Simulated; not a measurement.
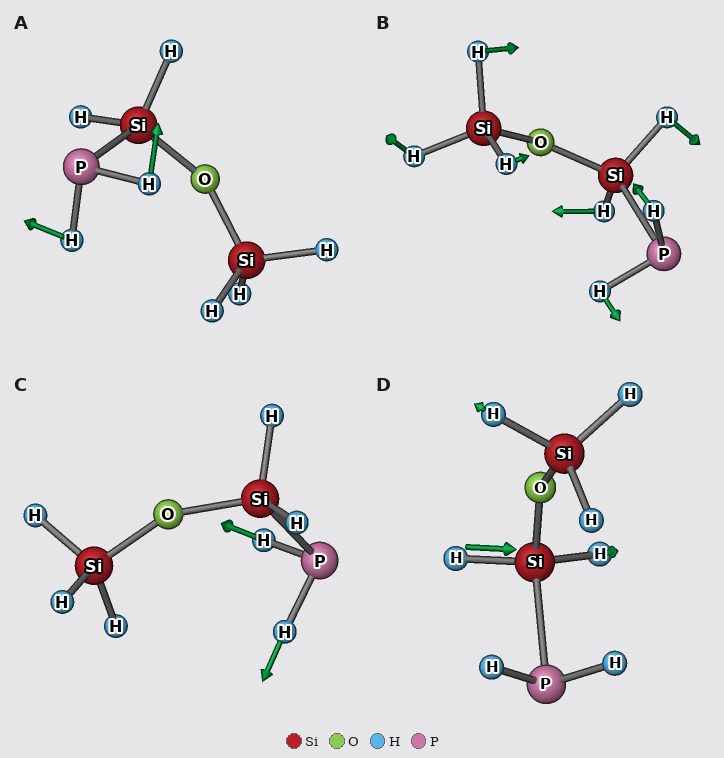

4 normal modes of one molecule or complex, as arrows. Harmonic vibrations computed with RKS PBE0-D4/def2-TZVP at a stationary point of the same level. It is a saddle point of order 1.

> Match the panels to the wavenumbers 721 cm⁻¹, 1090 cm⁻¹, 2229 cm⁻¹, 2404 cm⁻¹.

A: 1090 cm⁻¹, H–P–H bending
B: 721 cm⁻¹, H–Si–O bending
C: 2404 cm⁻¹, in-phase stretching of 2 P–H bonds
D: 2229 cm⁻¹, Si–H stretching

Cost: the PBE0-D4/def2-TZVP vibrational analysis behind this (11 atoms in its input) needed 64 s (wall time) on 8 threads of Arm Neoverse V2. The host was shared, and the program was a development build.
